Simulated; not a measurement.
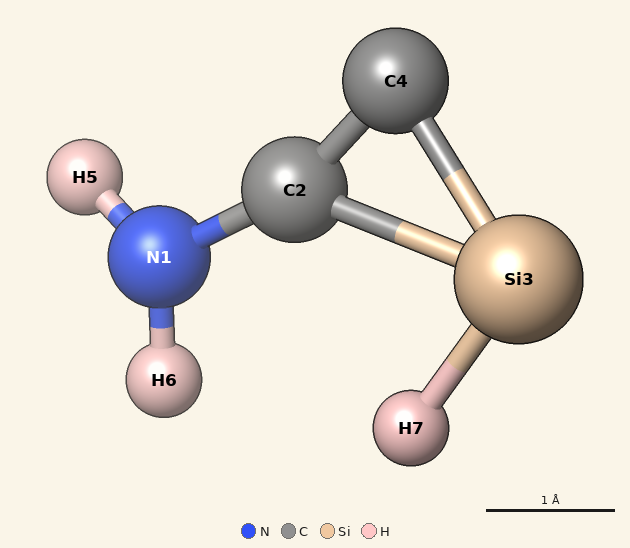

Orthographic view. Depth is shown by fading: the farther an atom, the more it takes the colour of the background. The computed structure is the end point of a PBE0-D4/def2-TZVP optimisation. No frequency run is at hand to confirm it as a minimum.

Give the geometry as a Z-matrix, atoms in numerical order, with these reference atoms: 2 to 1; 3 to 2, 1; 4 to 2, 1, 3; 5 to 1, 2, 4; 6 to 1, 5, 2; 7 to 3, 4, 2.

```
N  
C    1   1.329
Si   2   2.100   1   137.2
C    2   1.278   1   161.2   3  -173.5
H    1   1.008   2   117.3   4    20.7
H    1   1.005   5   117.0   2  -151.2
H    3   1.563   4   105.0   2     0.8
```

Timing: the PBE0-D4/def2-TZVP run behind this (7 atoms in its input) took 26 s of wall time on 2 threads of Arm Neoverse V2. The host was shared, so the time is rough. The program was a development build.
